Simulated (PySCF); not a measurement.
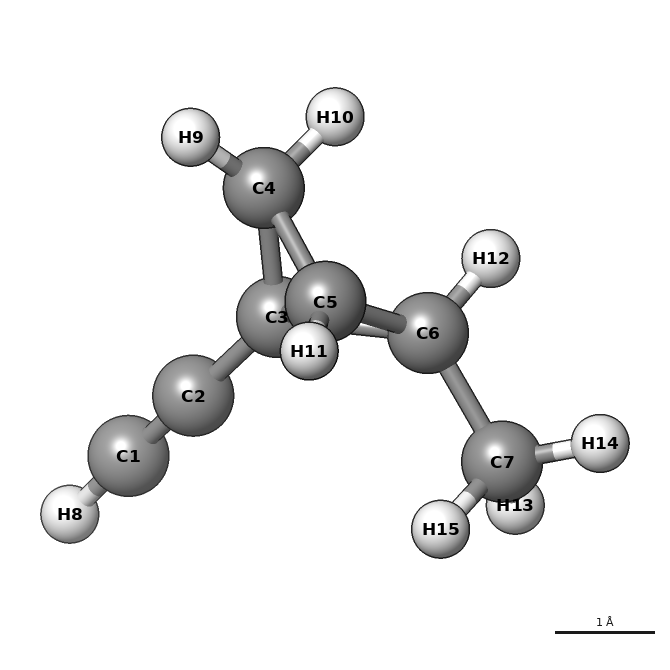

The view is orthographic, and the bar gives the scale. Geometry: a frame of a GFN2-xTB molecular-dynamics simulation, not a minimum.

Write Cartesian coordinates in Å in the frame of the picture: x to the right, y up, z towards the viewer, origin at the mean of the atomic positions.

```xyz
15
C7H8
C   -2.13  -1.03  -1.82
C   -1.47  -0.42  -1.01
C   -0.62   0.38  -0.19
C   -0.75   1.68   0.43
C   -0.13   0.53   1.22
C    0.91   0.21   0.22
C    1.67  -1.09   0.14
H   -2.72  -1.63  -2.46
H   -1.50   2.20   0.96
H   -0.03   2.41   0.07
H   -0.29   0.03   2.20
H    1.55   0.97  -0.18
H    1.80  -1.54  -0.88
H    2.66  -0.91   0.54
H    1.04  -1.78   0.76
```

Run time: the PBE0/pcSseg-1 NMR shielding run behind this (15 atoms in its input) needed 53 s (wall time) on one thread (processor not recorded).
